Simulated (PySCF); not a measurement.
CHF₃O (SMILES OC(F)(F)F)

```tsv
atom	x (Å)	y (Å)	z (Å)
O	0.2213	-0.9210	-0.5381
C	-0.0352	0.2967	-0.0470
F	0.0063	1.1680	-1.0341
F	0.8541	0.6619	0.8820
F	-1.2396	0.3642	0.5313
H	0.2063	-1.5618	0.1839
```

Geometry: PBE0-D3(BJ)/def2-SVP.

Level of theory: PBE0/pcSseg-1, SCF density, in a benzene solvent model, non-relativistic in PySCF.

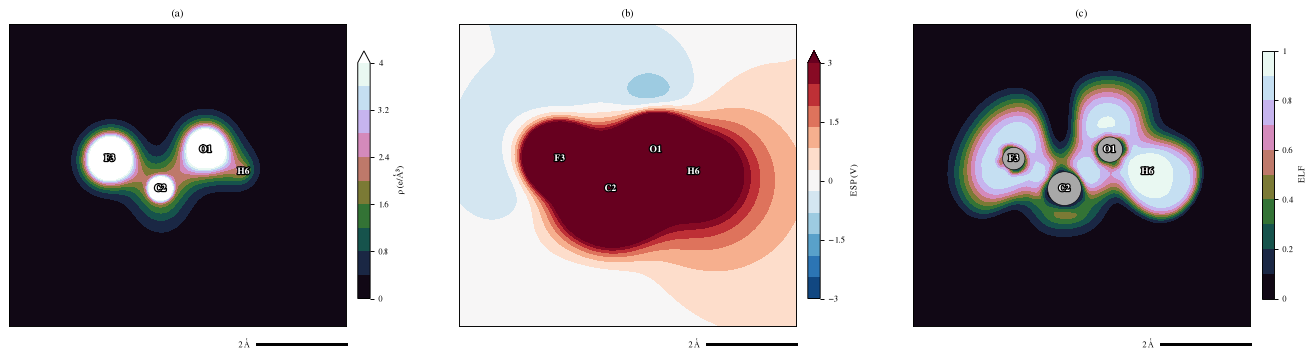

Figure 1. (a) total electron density; (b) electrostatic potential; (c) ELF on the plane of atoms O1, C2 and F3. Grey discs cover the atomic cores in the ELF map.

**Interpret the plot.**

- The plane passes through O, C, F and H nuclei.
- C–F (1.32 Å): ρ at the midpoint is about 2.5 e/Å³; the ELF peaks at about 0.85 between the atoms, as expected for a polar covalent bond.
- C–O (1.34 Å): ρ at the midpoint is about 2.5 e/Å³; the ELF peaks at about 0.90 between the atoms, as expected for a polar covalent bond.
- O–H (0.97 Å): the density is about 3.7 e/Å³ at the midpoint; the ELF climbs to about 1 towards the hydrogen, as it does in any bond to H (an ordinary covalent bond to hydrogen).
- The ELF also peaks beside F3 and O1, away from the bonds: lone-pair regions.
- In this plane, outside the dense part of the molecule, the potential is most negative (−1.1 V) near O1.

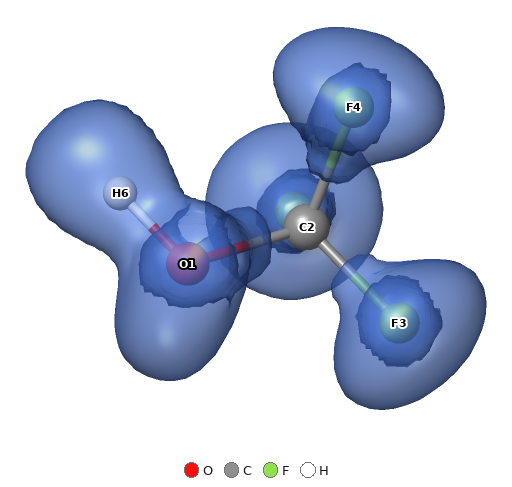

Figure 2. Isosurface of the electron localisation function at 0.75 (blue), seen at a tilt. Core shells and regions of very low density are left out.

**Where are the electrons localised?**

The ELF exceeds this value in three regions on F in which the atom's valence shell and bonds are merged and one joined region spread over several atoms (H, O), in which their bonds and any lone pairs are merged.

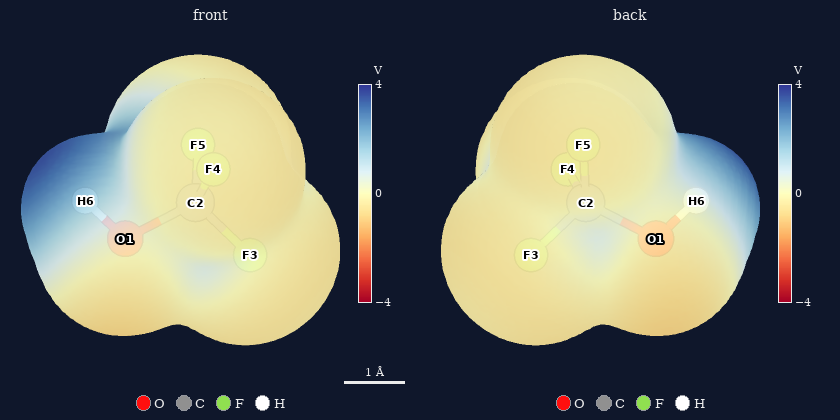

Figure 3. The electrostatic potential painted on the density surface at 0.002 e/bohr³, seen from the front and from behind; red is negative and blue positive.

**Which sites attract a positive test charge, and which a negative one?**

A positive charge is drawn to the negative regions and a negative charge to the positive ones. The most negative region (about −0.9 V) lies over O1, the most positive (about +3.5 V) over H6.

**What dipole moment does the calculation give?**

Its dipole moment is 2.20 D.

Time and hardware: the PBE0/pcSseg-1 NMR shielding run behind this (6 atoms in its input) took 5.3 s of wall time on one thread of Arm Neoverse V2, with a peak memory of 0.44 GiB. The host was shared with other jobs, which can slow a run.
